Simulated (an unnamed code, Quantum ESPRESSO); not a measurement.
# CdO (001), rock salt: a film clamped to its substrate

A thin film takes the in-plane lattice of its substrate and is free along the normal. How do the free axis and the stress follow the misfit? The strained cell has c along the film normal; unstrained it is a = 3.3167 Å, b = 3.3167 Å, c = 4.6906 Å, α = 90.00°, β = 90.00°, γ = 90.00°, with 4 atoms.

Calculated with the unnamed code, PBEsol, PAW files of the set soft_1, cutoff 600 eV, Fermi–Dirac smearing 0.02 eV, k-mesh 8×8×6, no spin polarisation, no spin-orbit coupling.

Relaxed positions at 0 %:

```csv
atom,x,y,z
Cd,0.0000,0.0000,0.0000
Cd,0.5000,0.5000,0.5000
O,0.0000,0.0000,0.5000
O,0.5000,0.5000,0.0000
```

```csv
ε∥ (%),a (Å),c (Å),ε⊥ (%),"σ (GPa, tension positive)"
−3,3.2172,4.8503,3.405,−7.99
−1,3.2836,4.7411,1.077,−2.25
0,3.3167,4.6906,0.000,0.00
1,3.3499,4.6425,−1.024,1.91
2,3.3831,4.5986,−1.962,3.58
3,3.4162,4.5569,−2.850,4.99
```

**Question.** Fit both responses and give the free strain and the stress at −2 %, a row left out above.

Least squares with y = y0 + y1 ε + y2 ε² (ε in %) gives ε⊥ = −0.003 + (−1.0431) ε + (0.0311) ε² and σ = −0.01 + (2.151) ε + (−0.166) ε² GPa. The linear terms put the ratio of free to applied strain at −1.043 and the biaxial modulus at 215 GPa.

At −2 % the free strain comes out as 2.208 %. The run itself gives 2.210 %, so the estimate misses by 0.002 %; the fitted rows themselves lie up to 0.010 % off the law.

The stress comes out as −4.98 GPa. The run itself gives −4.90 GPa, so the estimate misses by 0.08 GPa; the fitted rows themselves lie up to 0.08 GPa off the law.

For a cubic crystal strained in (001), ε⊥/ε∥ = −R with R = 2C12/C11, the modulus is C11 + C12 − 2C12²/C11 = C11(1 + R/2 − R²/2), so C11 = 220 GPa and C12 = 115 GPa.

The negative ε² term means that the crystal stiffens in compression and softens in tension.

The same fit over all rows at other levels or in other programs gives the strain ratio = −1.045 with PBEsol (Quantum ESPRESSO, GBRV).

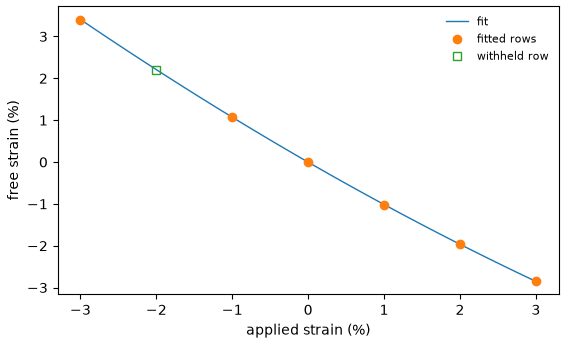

The fitted law, the rows behind it and the withheld row.

Measured cost of this study's runs, whether or not they are used above (cell relaxation, PBEsol, CdO), on shared hosts:

| program | atoms | k-mesh | cutoff | hardware | runs | wall time |
| --- | --- | --- | --- | --- | --- | --- |
| unnamed code | 2 | 10×10×10 | 600 eV | 8 threads of Arm Neoverse N1 | 1 | 2.6 s |
| unnamed code | 4 | 8×8×6 | 600 eV | 8 threads of Arm Neoverse N1 | 7 | 5.6 to 13 s each |

[Logs are printed without paths, hosts, clocks, repeated set-up lines and the standing remarks that a program may print on its own settings, such as how far it seeks lower states.]

[This study's Quantum ESPRESSO runs used version 7.5.]
